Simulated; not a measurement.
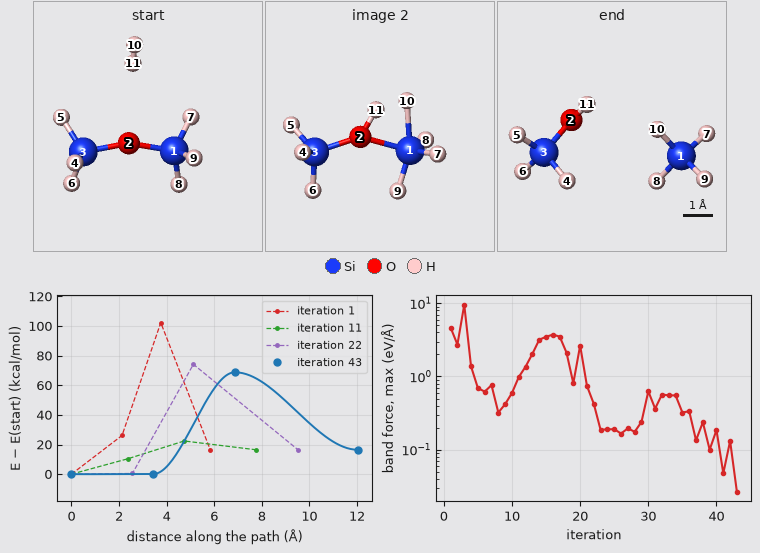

NEB run on Si2H8O, made up of Si2H6O and H2. Images are numbered from 0 (start) to 3 (end). The plot follows the band through its iterations. Style: ball-and-stick. Shown at a tilt.

Level of theory: RHF/def2-SVP. Set-up: 2 movable images; climbing image; force threshold 0.03 eV/Å; iteration limit 60; starting path through a guess of the saddle point.

Judge this run.

The run is converged, with reservations. The band converged in 43 iterations. The largest component of the band force went from 4.7 to 0.026 eV/Å. The climbing image converged on the top of the path. Its curvatures weren't checked. So few images resolve the path coarsely. The first iteration put the highest image at 102.3 kcal/mol. The energy climbs by 68.8 kcal/mol to image 2 and then falls by 52.3 kcal/mol, so the end point sits at +16.5 kcal/mol.

Limits of the set-up: the start holds two separate molecules, 3.0 Å apart at their closest, whose relative position is a soft coordinate and is computed without a dispersion correction; Hartree-Fock leaves out electron correlation.

Run time: the run behind this (11 atoms in its input) took 1.7 min of wall time on one thread of Arm Neoverse V2, with a peak memory of 0.15 GiB. The command was `dft run input.yaml --threads 1 --pin off --max-ram 2048MiB --backend cpu --events-out ev --progress --plain --runs-dir out`. The host was shared with other jobs. The program was a development build.
